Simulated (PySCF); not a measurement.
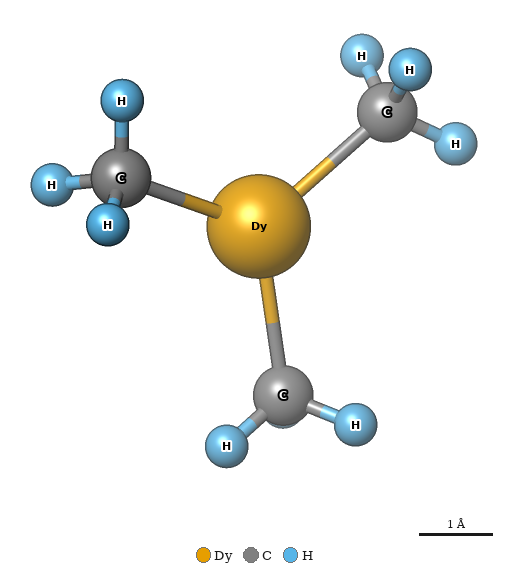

This is the input geometry for a relaxation of C3H9Dy. A ball-and-stick model, seen at a tilt.

The start is a saddle point found before, displaced along its imaginary mode.

Level of theory: RKS PBE, Dy lcecp-1-SVP with ECP55, C def2-SVP, H def2-SVP; non-relativistic Hamiltonian with scalar-relativistic core potentials; density fitting in PySCF.

The input:
```
mol = gto.M(atom='''
Dy     0.00000    -0.00000    -0.03305
C      2.39401    -0.01816     0.11955
H      2.84043     0.40544    -0.82434
H      2.80599     0.62702     0.94260
H      2.86202    -1.03109     0.25000
C     -1.18128     2.08235     0.11955
H     -1.77134     2.25717    -0.82434
H     -1.94601     2.11655     0.94260
H     -0.53806     2.99413     0.25000
C     -1.21273    -2.06419     0.11955
H     -1.06909    -2.66261    -0.82434
H     -0.85998    -2.74356     0.94260
H     -2.32396    -1.96303     0.25000''',
    basis={'Dy': 'lcecp-1-SVP', 'C': 'def2-SVP', 'H': 'def2-SVP'},
    ecp={'Dy': 'lcecp-1-SVP'},
    charge=0, spin=0)
mf = dft.RKS(mol, xc='PBE')
mf.grids.atom_grid = (50, 194)  # f atoms: at least (60, 302), unpruned
mf = mf.density_fit()  # Dy AutoAux, C def2-universal-JKFIT, H def2-universal-JKFIT
mf.conv_tol = 1e-08; mf.max_cycle = 55
mf.kernel(dm0)
# quasi-Newton relaxation in Cartesian coordinates to a largest gradient under 0.00045 Eh/bohr, steps kept in the point group
```

Launched with:
```bash
OMP_NUM_THREADS=2 python run.py
```

### Where does the relaxation end?

The largest move after the best rigid fit is that of Dy1, 0.87 Å. By element the largest moves are Dy 0.87 Å, H 0.65 Å, C 0.24 Å. Among the contacts that change: Dy1–C10 2.399 → 2.363 Å, C10–H11 1.127 → 1.117 Å, C10–H12 1.124 → 1.116 Å. Bond angles that change, for instance: C2–Dy1–C6 119.6° → 104.8°, Dy1–C10–H11 109.8° → 114.6°, Dy1–C10–H12 114.1° → 109.8°. After 23 geometry steps the energy has fallen by 0.194 eV. The largest force component goes from 0.24 to 0.021 eV/Å. The run took 2.6 min on 2 threads of Arm Neoverse V1, with other jobs on the host, peak memory 2.3 GiB.

Step by step:

| step | E − E(0), eV | largest force component, eV/Å |
| --- | --- | --- |
| 0 | 0.0000 | 0.2443 |
| 1 | -0.0160 | 0.1455 |
| 2 | -0.0368 | 0.1731 |
| 3 | -0.0699 | 0.3802 |
| 4 | -0.0834 | 0.3981 |
| 5 | -0.1305 | 0.3315 |
| 6 | -0.1601 | 0.3393 |
| 7 | -0.1726 | 0.2149 |
| 8 | -0.1787 | 0.1399 |
| 9 | -0.1828 | 0.1338 |
| 10 | -0.1844 | 0.0731 |
| 11 | -0.1865 | 0.0802 |
| 12 | -0.1879 | 0.0671 |
| 13 | -0.1890 | 0.0553 |
| 14 | -0.1896 | 0.0474 |
| 15 | -0.1899 | 0.0504 |
| 16 | -0.1902 | 0.0491 |
| 17 | -0.1907 | 0.0484 |
| 18 | -0.1920 | 0.0415 |
| 19 | -0.1932 | 0.0436 |
| 20 | -0.1935 | 0.0274 |
| 21 | -0.1937 | 0.0330 |
| 22 | -0.1937 | 0.0261 |
| 23 | -0.1937 | 0.0207 |

Final geometry:

```xyz
13

Dy    0.0000    0.0000   -0.9014
C     2.1614   -0.0051    0.0528
H     2.9560    0.4374   -0.5952
H     2.1589    0.5919    0.9951
H     2.4995   -1.0325    0.3245
C    -1.0763    1.8744    0.0528
H    -1.8568    2.3413   -0.5952
H    -1.5921    1.5737    0.9951
H    -0.3555    2.6809    0.3245
C    -1.0851   -1.8693    0.0528
H    -1.0993   -2.7787   -0.5952
H    -0.5668   -2.1656    0.9951
H    -2.1439   -1.6483    0.3245
```

The end point in the same view:

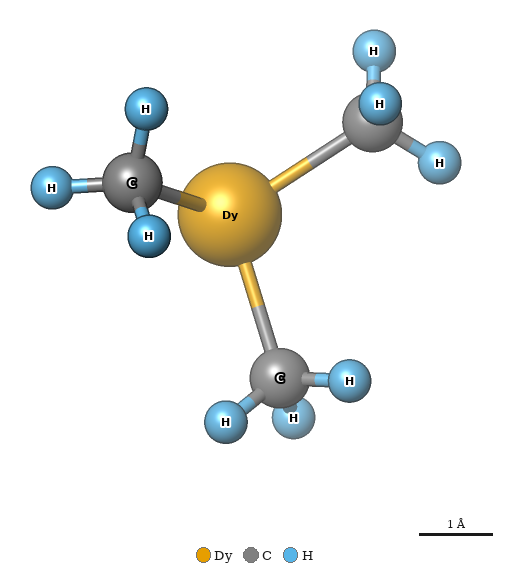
